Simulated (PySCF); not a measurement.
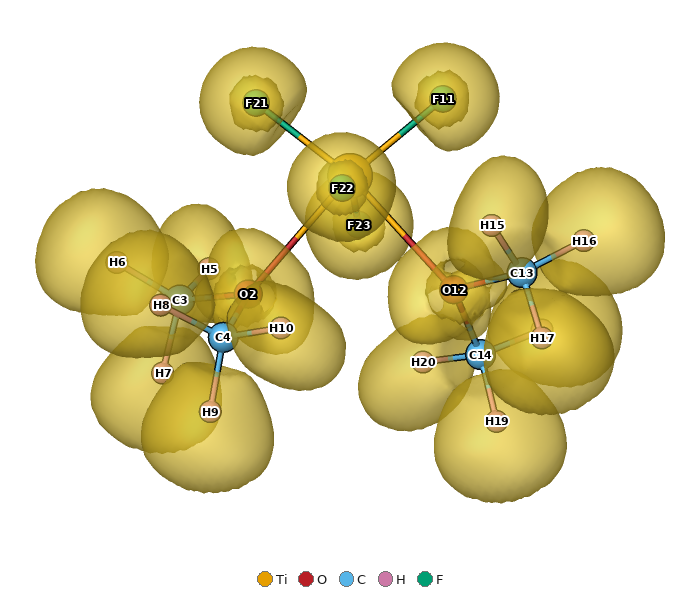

C4H12F4O2Ti (SMILES C[O](C)->[Ti]([F])([F])([F])([F])<-[O](C)C). Isosurface of the ELF at 0.75 (yellow), seen at a tilt. Core shells and regions of very low density are left out.

Geometry: PBE0-D3(BJ)/def2-SVP.

Level of theory: PySCF 2.14.0, CAM-B3LYP/def2-SVPD, SCF density, gas phase.

Input file:

```
{"job": {"kind": "uv", "xc": "CAM-B3LYP", "basis": "def2-SVPD", "ip": false, "nstates": 15}, "charge": 0, "multiplicity": 1}
Ti    -0.997499     0.012871    -1.211486
O     -1.079559    -0.006540     1.045897
C     -1.961558    -0.924667     1.657566
C     -0.779993     1.115855     1.845426
H     -2.060974    -1.778333     0.978700
H     -2.948654    -0.462035     1.826790
H     -1.544627    -1.265307     2.620427
H     -1.695622     1.685286     2.080360
H     -0.302437     0.789679     2.784959
H     -0.101184     1.753848     1.271815
F     -0.641150     0.021816    -2.917715
O      1.229888     0.009050    -0.838221
C      2.009204     0.927454    -1.576365
C      1.941448    -1.135939    -0.423090
H      1.375545     1.797331    -1.779480
H      2.345348     0.477410    -2.525727
H      2.886489     1.238619    -0.984505
H      2.324399    -1.696568    -1.292939
H      2.786863    -0.837669     0.219875
H      1.244461    -1.771544     0.131114
F     -2.739691     0.019468    -1.202355
F     -0.684972     1.745014    -0.874934
F     -0.748476    -1.725450    -0.857884
```

Launched as:

```sh
OMP_NUM_THREADS=2 python probes_run.py task.json out
```

> Describe the localisation domains.

The ELF exceeds this value in twelve regions around hydrogen nuclei, two regions on O in which the atom's valence shell and bonds are merged and four regions wrapped around F (the valence shell of each).

Values along some short contacts:
C–O (1.41 Å): the ELF peaks at about 0.90 between the atoms (a polar covalent bond). Ti–F (1.74 Å): the ELF peaks at about 0.85 in the valence shell of F, 0.5 Å from its nucleus, and drops to about 0.20 between the two atoms.

Run time: the TDDFT CAM-B3LYP/def2-SVPD run behind this (23 atoms in its input) took 3.2 min of wall time on 2 threads of Intel Xeon Platinum 8259CL, with a peak memory of 2.9 GiB. The host was shared with other jobs.
